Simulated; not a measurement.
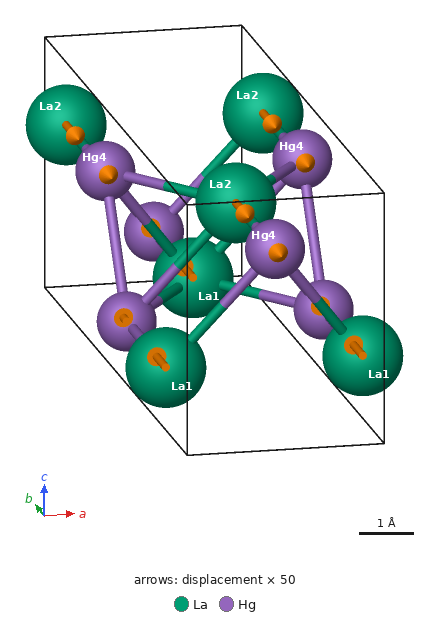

This is a relaxation of solid LaHg (built on the CrB type). The starting structure is drawn; orange arrows show the displacements (the part carried along by the change of the cell is left out), magnified 50 times.

Style: ball-and-stick. Shown: the conventional cell (2 times the calculation's cell), slightly off an axis. Lengths and directions refer to the drawn axes.

Case: volume × 0.980.

Level of theory: DFT PBEsol, scalar-relativistic, plane waves, PAW. Settings: plane-wave cutoff 420 eV; k-point mesh 8 × 8 × 8; occupations gaussian; smearing width 0.05 eV; no spin polarisation; cell relaxed at fixed volume; force threshold 0.01 eV/Å; at most 40 steps.

Question: Which element moves most?

Answer: Lanthanum: up to 0.022 Å, against 0.012 Å for mercury.

Question: What did the optimiser do to the structure, and how much energy did it gain?

Answer: The largest moves relative to the cell, 0.022 Å, are those of La atoms. Largest moves by element: La 0.022 Å, Hg 0.012 Å. The drawn cell changes at constant volume: a 3.788 → 3.757 Å (−0.8 %), b 12.179 → 12.254 Å (+0.6 %), c 4.874 → 4.883 Å (+0.2 %). Among the contacts that change: Hg–La 3.333 → 3.347 Å, Hg–La 3.347 → 3.357 Å, Hg–La 3.218 → 3.225 Å. The space group stays Cmcm (No. 63). After 3 accepted moves (4 points after the start) the energy has fallen by 0.5 meV per atom. The largest force component goes from 0.058 to 0.0032 eV/Å. The pressure goes from 1.26 to 0.96 GPa. The SCF was repeated once at an unchanged geometry on a basis and grid sized afresh for the cell, which shifted the energy by less than 0.05 meV per atom at most.

Timing: the PBEsol fixed-volume relaxation behind this (4 atoms in its input) took 61 s on 4 threads (processor not recorded). The program was a development build.
